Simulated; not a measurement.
# B2W3: one candidate of a structure search

Aim: relax a trial structure of B2W3 and see where it ends.

Program: an electronic-structure code. Level of theory: DFT PBE, scalar-relativistic, plane waves, PAW. These are calculated values, not measurements.

1 further run of the same task is left out (it didn't finish). Runs told in other sessions of the task aren't counted.

### 1 The system as given

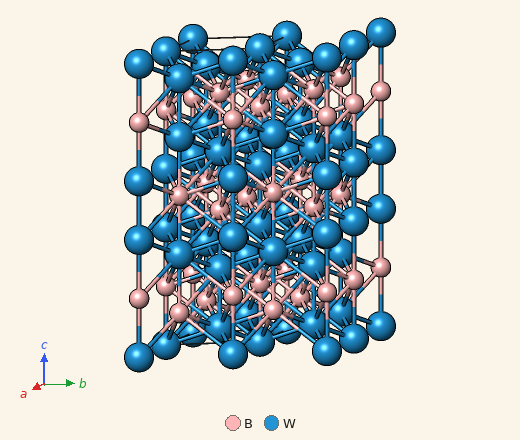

The starting structure, seen slightly off an axis (boron pink, tungsten blue). 2×2×1 cells are drawn. Atoms on the faces are drawn again on the opposite ones. The cell drawn here is the conventional one.

As a file:

```cif
data_structure
_symmetry_space_group_name_H-M 'R-3m:H'
_symmetry_Int_Tables_number 166
_cell_length_a 4.1193
_cell_length_b 4.1193
_cell_length_c 12.6128
_cell_angle_alpha 90.000
_cell_angle_beta 90.000
_cell_angle_gamma 120.000
_cell_volume 185.35
loop_
_atom_site_label
_atom_site_type_symbol
_atom_site_symmetry_multiplicity
_atom_site_Wyckoff_symbol
_atom_site_fract_x
_atom_site_fract_y
_atom_site_fract_z
_atom_site_occupancy
B1 B 6 c 0.00000 0.00000 0.20000 1
W1 W 3 a 0.00000 0.00000 0.00000 1
W2 W 6 c 0.33333 0.66667 0.26667 1
```

Recipe of the guess: ordered superstructure of bcc (R-3m, No. 166). The dimensions are guesses.

### 2 Probe: one point on a coarse mesh

input.yaml reads:

```yaml
crystal:
  lattice:
    - [2.05966259, 1.18914675, 4.20426866]
    - [-2.05966259, 1.18914675, 4.20426866]
    - [0.0, -2.3782935, 4.20426866]
  atoms:
    - { symbol: B, position: [0.2, 0.2, 0.2] }
    - { symbol: B, position: [0.8, 0.8, 0.8] }
    - { symbol: W, position: [0.0, 0.0, 0.0] }
    - { symbol: W, position: [0.6, 0.6, 0.6] }
    - { symbol: W, position: [0.4, 0.4, 0.4] }
basis:
  ecutwfc: 420
kpoints:
  mp_grid: { grid: [6, 6, 6] }
hamiltonian:
  xc: pbe
scf:
  occupations: { method: gaussian, width: 0.1 }
  lower_state_search: "off"
output:
  forces: true
  stress: true
  eigenvalues: true
```

On the command line:

```console
dft run input.yaml --threads 1 --pin off --max-ram 2560MiB --backend cpu --events-out ev --progress --plain --runs-dir out
```

The log of the run, cut to the lines that bear on the results:

```text
Warning: RAYON_NUM_THREADS=1 ignored (pool sized by the plan → 1); use --threads N
[...]
Pseudopotentials: kind: paw
Pseudopotential: B, paw, valence charge 3, recommended cutoff 420 eV (normal), B.paw
Pseudopotential: W, paw, valence charge 14, recommended cutoff 420 eV (normal), W.paw
Functional definition: PBE
[...]
Crystal: 5 atoms, lattice volume = 61.784 Å³
Basis set: ecut = 420 eV, 1185 PW (Γ), exchange–correlation on 72×72×72 points (8 copies of the dense FFT grid, shifted against one another)
Bands: 29, of which v1, the nominal top of the filled ones, is band 24 counted from 1 (23 counted from 0)
Symmetry: 12 space group operations
Space group: R-3m (ITA 166), of the structure as read, at distance tolerance 4.0e-5 Å
k-points: 32 of 216
[...]
SCF iter   1: F=—  HF=-31460.812454 eV  |F-HF|=—  |Δ(HF+E_count)|=         —  Δρ=7.83e-3  dr2=6.44e-2  ethr=1.77e-3  ⟨swp⟩=4.2  Hψ=3868  notcnv=0
[...]
SCF iter   6: F=-31460.799695 eV  HF=-31460.799695 eV  |F-HF|=1.31e-8  |Δ(HF+E_count)|=   3.26e-7  Δρ=1.06e-5  dr2=5.51e-8  ethr=2.08e-10  ⟨swp⟩=6.7  Hψ=4351  notcnv=0
[...]
SCF converged after 6 iterations
Free energy (F): -31460.799695 eV
[...]
E sigma→0 (E₀):  -31460.790286 eV
Entropy (-TS):   -0.018818 eV (-3.764 meV/atom)
Fermi energy:    19.792686 eV
[...]
--- Forces (eV/Å), atoms counted from 1 ---
  atom   1  B     -0.00000000    -0.00000000    -0.12348139
  atom   2  B     -0.00000000     0.00000000     0.12348139
  atom   3  W     -0.00000000     0.00000000     0.00000000
  atom   4  W      0.00000000     0.00000000    -1.20031486
  atom   5  W      0.00000000    -0.00000000     1.20031486
[...]
--- Stress (GPa, compression-positive) ---
       27.937000       0.000000       0.000000
        0.000000      27.937000       0.000000
        0.000000       0.000000      -3.001488
  P = ⅓ Tr σ = 17.6242 GPa (176.242 kbar)
--- Band table (eV; the first three rows and the last of 32) ---
[...]
```

Wall time 8.1 s (1 thread of AMD EPYC (Zen 3), shared host); peak memory 0.38 GiB.

The probe gives pressure 17.6 GPa, largest force 1.20 eV/Å, gap on this mesh none (metal). A cheap, loose relaxation comes first.

### 3 Coarse relaxation

input.yaml: that of step 2 with these lines changed.

```diff
@@ -24 +24,6 @@
   eigenvalues: true
+relax:
+  adjacent_minimum: "off"
+  f_tol: 0.04
+  max_steps: 70
+  cell: { stress_tol: 0.4 }
```

On the command line:

```console
dft run input.yaml --threads 1 --pin off --max-ram 2560MiB --backend cpu --events-out ev --progress --plain --runs-dir out
```

The log of the run:

```text
Warning: RAYON_NUM_THREADS=1 ignored (pool sized by the plan → 1); use --threads N
Engine: dft, x86_64-unknown-linux-gnu
[... 4 set-up lines as earlier in the session ...]
  parameter kappa = 0.804
  parameter beta = 0.06672455060314922
  exchange = pbe_x(kappa = kappa, mu = beta*pi^2/3)
  correlation = pbe_c(beta = beta)
Crystal: 5 atoms, lattice volume = 61.784 Å³
Basis set: ecut = 420 eV, 1185 PW (Γ), exchange–correlation on 72×72×72 points (8 copies of the dense FFT grid, shifted against one another)
Bands: 29, of which v1, the nominal top of the filled ones, is band 24 counted from 1 (23 counted from 0)
[... 2 set-up lines as earlier in the session ...]
k-points: 32 of 216
Non-local potential: B, projectors of the file, l = 0: 2, l = 1: 2, l = 2: 1
Non-local potential: W, projectors of the file, l = 0: 3, l = 1: 2, l = 2: 2, l = 3: 1
PAW form: soft (Blöchl's): semilocal exchange-correlation on the pseudo side does not see the compensation charge
PAW one-centre angular grid: B, 110 points (default); XC on 64 Gauss nodes
PAW one-centre angular grid: W, 590 points (default); XC on 64 Gauss nodes
Initial density: superposition of atomic densities (neutral atoms: chi_scale 0, normalization atom), corrected by the library's trained network
Initial wavefunctions: pseudopotential atomic-orbital guess
Functional: x = pbe(κ = 0.804, μ = 0.2195149727645171), c = pbe(β = 0.06672455060314922)
SCF iter   1: F=—  HF=-31460.812454 eV  |F-HF|=—  |Δ(HF+E_count)|=         —  Δρ=7.83e-3  dr2=6.44e-2  ethr=1.77e-3  ⟨swp⟩=4.2  Hψ=3868  notcnv=0
preconditioner: auto → Kerker (q_TF=auto, 2.616 Å⁻¹)  [metal: Δε(μ)=0.030 eV  Ē_g=5.970 eV  σ=0.100 eV  W_gap=0.16  n_scr=14 (ndim 8)  ℏωp=23.1 eV  f_vac=0.000  D(μ)=3.52/eV (n_scr^D=34)]
SCF iter   2: F=—  HF=-31460.802219 eV  |F-HF|=—  |Δ(HF+E_count)|=   1.02e-2  Δρ=3.51e-3  dr2=9.67e-3  ethr=1.34e-4  ⟨swp⟩=1.0  Hψ=1184  notcnv=0  defer=1
SCF iter   3: F=—  HF=-31460.800271 eV  |F-HF|=—  |Δ(HF+E_count)|=   1.95e-3  Δρ=1.47e-3  dr2=2.04e-3  ethr=2.02e-5  ⟨swp⟩=2.1  Hψ=1148  notcnv=0  defer=1
SCF iter   4: F=—  HF=-31460.799702 eV  |F-HF|=—  |Δ(HF+E_count)|=   5.69e-4  Δρ=2.24e-4  dr2=3.09e-5  ethr=4.24e-6  ⟨swp⟩=2.0  Hψ=1298  notcnv=0  defer=1
SCF iter   5: F=—  HF=-31460.799695 eV  |F-HF|=—  |Δ(HF+E_count)|=   6.72e-6  Δρ=7.10e-5  dr2=2.68e-6  ethr=6.43e-8  ⟨swp⟩=2.0  Hψ=1304  notcnv=0  defer=1
SCF iter   6: F=-31460.799695 eV  HF=-31460.799695 eV  |F-HF|=1.31e-8  |Δ(HF+E_count)|=   3.26e-7  Δρ=1.06e-5  dr2=5.50e-8  ethr=2.08e-10  ⟨swp⟩=6.7  Hψ=4354  notcnv=0
SCF 1 converged in 6 iterations: F = -31460.799695 eV  dr2 = 5.50e-8
relax step   1: F+E_penalty+E_count = -31460.79969476 eV  Δ(F+E_penalty+E_count) = +0.000e0 eV  max|allowed force component| = 1.200e0 eV/Å  Δτ_max = 0.0000 Å  P = +17.624 GPa  Ω = 61.784 Å³  (6 SCF iters, dr2 threshold 1.00e-7 eV, accepted)
Crystal: 5 atoms, lattice volume = 67.079 Å³
Basis set: ecut = 420 eV, 1285 PW (Γ), exchange–correlation on 72×72×72 points (8 copies of the dense FFT grid, shifted against one another)
Initial density: handed on by an earlier stage of this run
Initial wavefunctions: those handed on with the density
iter 1 solved again at ethr=2.95e-4 eV; its pass at ethr=3.10e-3 eV (dr2=1.42e-1 eV) is discarded
SCF iter   1: F=—  HF=-31461.292167 eV  |F-HF|=—  |Δ(HF+E_count)|=         —  Δρ=1.17e-2  dr2=1.43e-1  ethr=2.95e-4  ⟨swp⟩=1.0  Hψ=5722  notcnv=0
preconditioner: auto → Kerker (q_TF=auto, 2.580 Å⁻¹)  [metal: Δε(μ)=0.029 eV  Ē_g=5.521 eV  σ=0.100 eV  W_gap=0.16  n_scr=14 (ndim 8)  ℏωp=22.2 eV  f_vac=0.000  D(μ)=3.19/eV (n_scr^D=26)]
SCF iter   2: F=—  HF=-31461.268567 eV  |F-HF|=—  |Δ(HF+E_count)|=   2.36e-2  Δρ=6.27e-3  dr2=3.56e-2  ethr=2.95e-4  ⟨swp⟩=1.4  Hψ=956  notcnv=0
SCF iter   3: F=—  HF=-31461.259565 eV  |F-HF|=—  |Δ(HF+E_count)|=   9.00e-3  Δρ=1.64e-3  dr2=2.93e-3  ethr=7.43e-5  ⟨swp⟩=2.1  Hψ=1211  notcnv=0
SCF iter   4: F=—  HF=-31461.258980 eV  |F-HF|=—  |Δ(HF+E_count)|=   5.86e-4  Δρ=4.80e-4  dr2=2.32e-4  ethr=6.11e-6  ⟨swp⟩=2.0  Hψ=1254  notcnv=0
SCF iter   5: F=—  HF=-31461.258940 eV  |F-HF|=—  |Δ(HF+E_count)|=   3.93e-5  Δρ=1.74e-4  dr2=1.61e-5  ethr=4.84e-7  ⟨swp⟩=2.0  Hψ=1254  notcnv=0
SCF iter   6: F=-31461.258938 eV  HF=-31461.258938 eV  |F-HF|=1.62e-7  |Δ(HF+E_count)|=   2.72e-6  Δρ=2.43e-5  dr2=3.98e-7  ethr=1.04e-9  ⟨swp⟩=5.0  Hψ=4493  notcnv=0
SCF 2 converged in 6 iterations: F = -31461.258938 eV  dr2 = 3.98e-7
relax step   2: F+E_penalty+E_count = -31461.25893755 eV  Δ(F+E_penalty+E_count) = -4.592e-1 eV  max|allowed force component| = 1.821e0 eV/Å  Δτ_max = 0.0303 Å  P = -4.897 GPa  Ω = 67.079 Å³  energy of the carried Pulay correction = -3.875e-3 eV  (6 SCF iters, dr2 threshold 5.00e-7 eV, accepted)
Crystal: 5 atoms, lattice volume = 66.109 Å³
Basis set: ecut = 420 eV, 1279 PW (Γ), exchange–correlation on 72×72×72 points (8 copies of the dense FFT grid, shifted against one another)
iter 1 solved again at ethr=2.31e-4 eV; its pass at ethr=3.10e-3 eV (dr2=1.11e-1 eV) is discarded
SCF iter   1: F=—  HF=-31461.517084 eV  |F-HF|=—  |Δ(HF+E_count)|=         —  Δρ=1.15e-2  dr2=1.10e-1  ethr=2.31e-4  ⟨swp⟩=1.0  Hψ=5614  notcnv=0
preconditioner: auto → Kerker (q_TF=auto, 2.587 Å⁻¹)  [metal: Δε(μ)=0.042 eV  Ē_g=5.563 eV  σ=0.100 eV  W_gap=0.23  n_scr=14 (ndim 8)  ℏωp=22.4 eV  f_vac=0.000  D(μ)=2.80/eV (n_scr^D=20)]
SCF iter   2: F=—  HF=-31461.498396 eV  |F-HF|=—  |Δ(HF+E_count)|=   1.87e-2  Δρ=5.95e-3  dr2=2.31e-2  ethr=2.30e-4  ⟨swp⟩=2.1  Hψ=1153  notcnv=0
SCF iter   3: F=—  HF=-31461.492996 eV  |F-HF|=—  |Δ(HF+E_count)|=   5.40e-3  Δρ=1.72e-3  dr2=3.17e-3  ethr=4.82e-5  ⟨swp⟩=2.2  Hψ=1238  notcnv=0
SCF iter   4: F=—  HF=-31461.492306 eV  |F-HF|=—  |Δ(HF+E_count)|=   6.90e-4  Δρ=4.04e-4  dr2=1.47e-4  ethr=6.60e-6  ⟨swp⟩=2.0  Hψ=1249  notcnv=0
SCF iter   5: F=—  HF=-31461.492273 eV  |F-HF|=—  |Δ(HF+E_count)|=   3.37e-5  Δρ=1.33e-4  dr2=1.05e-5  ethr=3.05e-7  ⟨swp⟩=2.0  Hψ=1289  notcnv=0
SCF iter   6: F=-31461.492271 eV  HF=-31461.492271 eV  |F-HF|=2.48e-8  |Δ(HF+E_count)|=   1.64e-6  Δρ=2.06e-5  dr2=1.96e-7  ethr=1.04e-9  ⟨swp⟩=4.4  Hψ=4502  notcnv=0
SCF 3 converged in 6 iterations: F = -31461.492271 eV  dr2 = 1.96e-7
relax step   3: F+E_penalty+E_count = -31461.49227093 eV  Δ(F+E_penalty+E_count) = -2.333e-1 eV  max|allowed force component| = 1.392e0 eV/Å  Δτ_max = 0.0500 Å  P = -0.819 GPa  Ω = 66.109 Å³  energy of the carried Pulay correction = -3.189e-3 eV  (6 SCF iters, dr2 threshold 5.00e-7 eV, accepted)
[... 11 lines left out ...]
relax step   4: F+E_penalty+E_count = -31461.48830413 eV  Δ(F+E_penalty+E_count) = +3.967e-3 eV  max|allowed force component| = 5.515e-1 eV/Å  Δτ_max = 0.0970 Å  P = +6.688 GPa  Ω = 65.392 Å³  energy of the carried Pulay correction = -2.676e-3 eV  (7 SCF iters, dr2 threshold 5.00e-7 eV, rejected (line search))
[... 13 lines left out ...]
relax step   5: F+E_penalty+E_count = -31461.60084694 eV  Δ(F+E_penalty+E_count) = -1.086e-1 eV  max|allowed force component| = 2.884e-1 eV/Å  Δτ_max = 0.0584 Å  P = +0.460 GPa  Ω = 66.190 Å³  energy of the carried Pulay correction = -3.247e-3 eV  (8 SCF iters, accepted)
[... 10 lines left out ...]
relax step   6: F+E_penalty+E_count = -31461.60599654 eV  Δ(F+E_penalty+E_count) = -5.150e-3 eV  max|allowed force component| = 4.120e-2 eV/Å  Δτ_max = 0.0167 Å  P = -0.243 GPa  Ω = 66.556 Å³  energy of the carried Pulay correction = -3.507e-3 eV  (6 SCF iters, dr2 threshold 5.00e-7 eV, accepted)
[... 9 lines left out ...]
relax step   7: F+E_penalty+E_count = -31461.60627404 eV  Δ(F+E_penalty+E_count) = -2.775e-4 eV  max|allowed force component| = 5.095e-3 eV/Å  Δτ_max = 0.0024 Å  P = -0.045 GPa  Ω = 66.475 Å³  energy of the carried Pulay correction = -3.450e-3 eV  (5 SCF iters, dr2 threshold 1.06e-7 eV, accepted)
Basis set: ecut = 420 eV, 1309 PW (Γ), exchange–correlation on 64×64×64 points (8 copies of the dense FFT grid, shifted against one another)
Initial wavefunctions: pseudopotential atomic-orbital guess (no wavefunctions were taken with the density)
iter 1 solved again at ethr=2.33e-8 eV; its pass at ethr=3.10e-3 eV (dr2=1.12e-5 eV) is discarded
SCF iter   1: F=—  HF=-31461.612136 eV  |F-HF|=—  |Δ(HF+E_count)|=         —  Δρ=3.90e-4  dr2=9.18e-6  ethr=2.33e-8  ⟨swp⟩=3.1  Hψ=6575  notcnv=0
preconditioner: auto → Kerker (q_TF=auto, 2.584 Å⁻¹)  [metal: Δε(μ)=0.059 eV  Ē_g=5.482 eV  σ=0.100 eV  W_gap=0.30  n_scr=14 (ndim 8)  ℏωp=22.3 eV  f_vac=0.000  D(μ)=2.64/eV (n_scr^D=14)]
SCF iter   2: F=—  HF=-31461.612201 eV  |F-HF|=—  |Δ(HF+E_count)|=   6.50e-5  Δρ=2.05e-4  dr2=2.27e-6  ethr=1.91e-8  ⟨swp⟩=2.4  Hψ=1286  notcnv=0
SCF iter   3: F=—  HF=-31461.612229 eV  |F-HF|=—  |Δ(HF+E_count)|=   2.81e-5  Δρ=1.56e-5  dr2=2.50e-8  ethr=4.73e-9  ⟨swp⟩=2.0  Hψ=1317  notcnv=0
SCF iter   4: F=-31461.612229 eV  HF=-31461.612229 eV  |F-HF|=5.97e-10  |Δ(HF+E_count)|=   9.56e-8  Δρ=2.56e-6  dr2=2.07e-9  ethr=6.67e-12  ⟨swp⟩=5.9  Hψ=3878  notcnv=0
SCF 8 converged in 4 iterations: F = -31461.612229 eV  dr2 = 2.07e-9
relax step   8: F+E_penalty+E_count = -31461.61222946 eV  Δ(F+E_penalty+E_count) = -5.955e-3 eV  max|allowed force component| = 5.089e-3 eV/Å  Δτ_max = 0.0000 Å  P = -0.002 GPa  Ω = 66.475 Å³  stress off target by 9.68e-2 GPa  SCF on the basis re-selected at this cell (its energy is not comparable with the rows above)  (4 SCF iters)
basis re-selected at this cell: Δ(F+E_penalty+E_count) = -5.955e-3 eV, ΔP = +0.043 GPa vs the last step (what re-selecting the basis moved, of the pressure what is left beyond the Pulay correction that the steps carried, after the strain that the cell walked since its last selection, with what the two solves' SCF thresholds leave and, on support functions, any second-order correction that the steps lacked; it is no measure of the basis error at this ecutwfc). The dense FFT grid was sized anew with the basis: this SCF ran on 32×32×32 points, the steps before it on 36×36×36, so part of this shift can come from that change (see relax.cell in the input reference). This SCF's stress stands 9.68e-2 GPa from its target on what of the cell is left free (relax.cell.stress_tol is 4.00e-1 GPa) and its largest allowed force component is 5.09e-3 eV/Å (relax.f_tol is 4.00e-2 eV/Å): within both
SCF converged after 4 iterations
Free energy (F): -31461.612229 eV
Harris-Foulkes:  -31461.612229 eV  (|F-HF|=5.97e-10)
Internal energy: -31461.599025 eV  (E = F + TS)
E sigma→0 (E₀):  -31461.605627 eV
Entropy (-TS):   -0.013205 eV (-2.641 meV/atom)
Fermi energy:    17.986349 eV
--- Per-component energies (eV) ---
  E_band       = -350.615479
  E_kinetic    = 1436.746895
  E_local      = -2511.067776  (includes V_loc(G=0)·N_el)
  E_nonlocal   = 28.825462
  E_hartree    = 931.789302
  E_xc         = -861.178043
  E_vxc        = -787.659089  (∫ρ·V_xc dr)
  E_paw        = -25845.170363  (= ΣΔE_a)
  E_vpaw       = -381.039985  (= ΣTr[D̂ρ^β])
  E_aug_tail   = -0.000163  (compensation charges beyond the density's cutoff)
  E_ewald      = -4641.544340
  E_smearing   = -0.013205  (= −TS)
  E_closure    = 0.000000  (closes the sum)
  Σ components = -31461.612229   (vs F -31461.612229, Δ=0.00e0)
--- Forces (eV/Å), atoms counted from 1 ---
  atom   1  B     -0.00000000     0.00000000     0.00153133
  atom   2  B      0.00000000    -0.00000000    -0.00153133
  atom   3  W      0.00000000     0.00000000    -0.00000000
  atom   4  W      0.00000000     0.00000000    -0.00508877
  atom   5  W     -0.00000000    -0.00000000     0.00508877
  max |Σ_I F_I| component: 5.55e-17 eV/Å
--- Stress (GPa, compression-positive) ---
        0.045229       0.000000       0.000000
        0.000000       0.045229       0.000000
       -0.000000       0.000000      -0.096756
  P = ⅓ Tr σ = -0.0021 GPa (-0.021 kbar)
--- Band table (eV; the first three rows and the last of 32) ---
  k-point 0: bands = ["-55.8266", "-55.5975", "-55.5324", "-20.4871", "-20.4871", "-20.4530", "-20.1173", "-19.9885", "-19.9885", "-19.4617", "-19.4210", "-19.4210", "7.0456", "12.7281", "12.8492", "12.8492", "13.8694", "14.7437", "14.7437", "15.8935", "16.1579", "16.1579", "17.3865", "17.7951", "17.7951", "20.3117", "20.3117", "20.7901", "20.7901"]
  k-point 1: bands = ["-55.8163", "-55.6056", "-55.5349", "-20.5425", "-20.5361", "-20.4037", "-20.1629", "-19.9363", "-19.8482", "-19.5188", "-19.4551", "-19.4215", "7.4191", "11.8432", "12.7984", "13.5075", "13.6627", "14.6551", "15.0687", "15.8114", "15.9635", "16.2641", "17.2967", "17.8344", "17.8811", "20.0798", "20.3209", "20.7185", "20.9695"]
  k-point 2: bands = ["-55.7924", "-55.6253", "-55.5397", "-20.6146", "-20.6029", "-20.2938", "-20.1710", "-19.8515", "-19.7739", "-19.6346", "-19.4599", "-19.4224", "8.4157", "10.8527", "12.7913", "13.4164", "13.6812", "14.2131", "15.4645", "15.5655", "15.6840", "16.9032", "17.3376", "17.9499", "18.0416", "19.5242", "19.7186", "20.3415", "21.0111"]
  k-point 31: bands = ["-55.8126", "-55.6094", "-55.5350", "-20.4504", "-20.4504", "-20.3540", "-20.1062", "-20.0908", "-20.0908", "-19.5873", "-19.3534", "-19.3534", "9.2541", "10.1136", "13.9854", "13.9854", "14.0231", "14.0231", "14.0538", "14.3276", "16.3114", "16.3114", "17.1557", "17.1557", "17.7170", "20.4919", "20.4919", "20.8092", "20.8092"]
--- Relaxed structure (7 steps of the walk, 6 accepted, 1 SCFs on fresh bases) ---
  F+E_penalty+E_count = -31461.61222946 eV   max|allowed force component| = 5.089e-3 eV/Å   (the final SCF, on the basis selected at the relaxed cell)
  cell:  # Å, volume = 66.4753 Å³
    - [2.208480563000572, 1.2750668475484364, 3.934436299245874]
    - [-2.208480563000572, 1.2750668475484364, 3.934436299245874]
    - [-1.7891999131337405e-33, -2.5501336950968727, 3.934436299245874]
  atoms:
    - { symbol: B, position: [0.19987496784577774, 0.19987496784577774, 0.19987496784577774] }
    - { symbol: B, position: [0.8001250321542223, 0.8001250321542223, 0.8001250321542223] }
    - { symbol: W, position: [-3.3008803504518323e-19, -3.3008803504518348e-19, -3.3008803504518275e-19] }
    - { symbol: W, position: [0.6073217964604393, 0.6073217964604393, 0.6073217964604393] }
    - { symbol: W, position: [0.3926782035395608, 0.3926782035395608, 0.3926782035395608] }
```

Wall time 66 s (1 thread of AMD EPYC (Zen 3), shared host); peak memory 0.4 GiB.

Step by step:

```
step  energy from step 1 (eV/cell)  largest force component (eV/Å)  pressure (GPa)  volume (Å³)
   1                        0.0000                          1.2003           17.62        61.78
   2                       -0.4592                          1.8208           -4.90        67.08
   3                       -0.6926                          1.3922           -0.82        66.11
   4                       -0.6886                          0.5515            6.69        65.39
   5                       -0.8012                          0.2884            0.46        66.19
   6                       -0.8063                          0.0412           -0.24        66.56
   7                       -0.8066                          0.0051           -0.04        66.48
   8                       -0.8125                          0.0051            0.00        66.48
```

Step 1 is the start. Step 8 repeats the geometry before it on a plane-wave basis chosen anew for that cell, so its energy need not be comparable with the rows above. Step 4 was tried and not accepted.

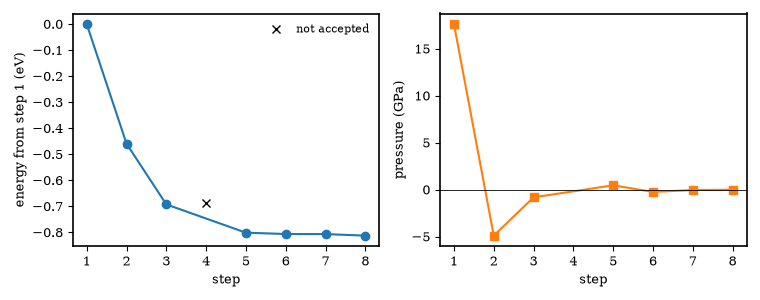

Energy and pressure along the relaxation.

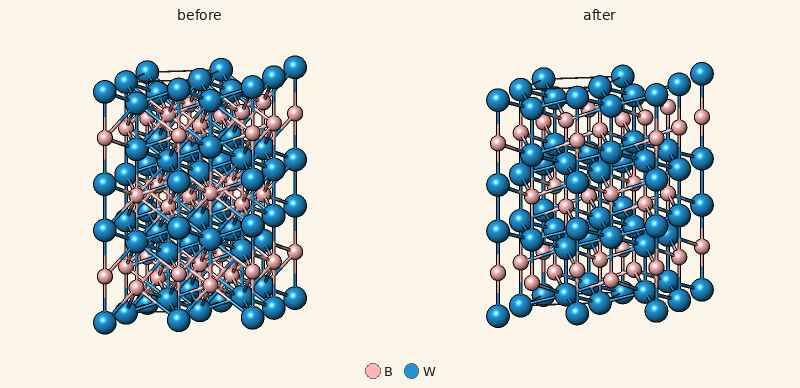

Before and after, at one scale.

Lengths and angles in the start's conventional setting:

|  | before | after | change |
| --- | --- | --- | --- |
| a (Å) | 4.119 | 4.417 | +7.2 % |
| b (Å) | 4.119 | 4.417 | +7.2 % |
| c (Å) | 12.613 | 11.803 | -6.4 % |
| volume (Å³/atom) | 12.36 | 13.30 | +7.6 % |
| shortest distance (Å) | 2.523 | 2.276 | -9.8 % |
| space group (0.01 Å) | R-3m | R-3m | same |

The run keeps the 12 symmetry operations of the start, so it could not have lowered the symmetry.

(Part 1 of 2 ends here.)
